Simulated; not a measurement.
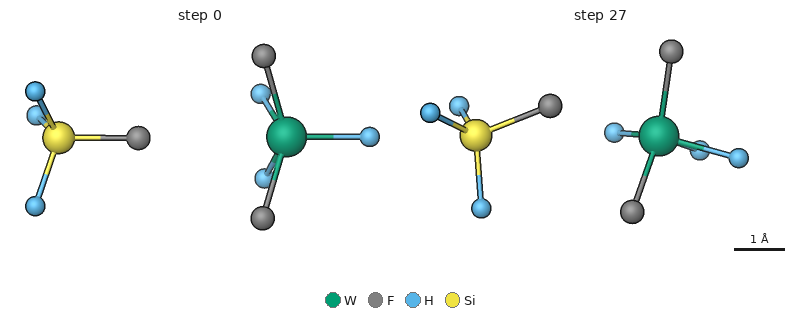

The structure of WSiH6F3 (multiplicity 2) before (left) and after (right) a relaxation, at one scale.

A ball-and-stick model, seen face on.

The run was meant to prepare an end point of a later path (reaction) calculation, from a guessed geometry; whether the relaxed structure still is that end point isn't judged here.

All numbers below come from UKS PBE/def2-SVP. Set-up: collinear spin; force threshold 0.03 eV/Å; at most 50 steps.

Summarise the run.

Answer. An H atom moves most after the best rigid fit: 1.24 Å. By element the largest moves are H 1.24 Å, F 0.81 Å, W 0.57 Å, Si 0.36 Å. Among the contacts that change: F–W 3.049 → 2.469 Å, F–Si 1.625 → 1.681 Å, H–W 1.714 → 1.688 Å, H–W 1.696 → 1.705 Å. Bond angles that change, for instance: H–W–H 97.9° → 59.5°, H–W–F 79.2° → 114.9°, F–W–H 78.6° → 110.4°. After 24 accepted moves (27 points after the start) the energy has fallen by 16.2 kcal/mol. The largest force component goes from 1.1 to 0.018 eV/Å. The line search rejected the trial steps at points 2, 21, 26 of the run, counted from 0. The forces were under the threshold at step 20 (counted from 0), but the run went on from there.

Limits of the set-up: the start holds two separate molecules, 3.0 Å apart at their closest, whose relative position is a soft coordinate and is computed without a dispersion correction.

The PBE/def2-SVP relaxation behind this (11 atoms in its input) needed 84 s of wall time on 4 threads of Arm Neoverse V1, with a peak memory of 0.22 GiB. Launch command: `dft run input.yaml --threads 4 --pin off --max-ram 5120MiB --backend cpu --events-out ev --progress --plain --runs-dir out`. The host was shared, and the program was a development build.
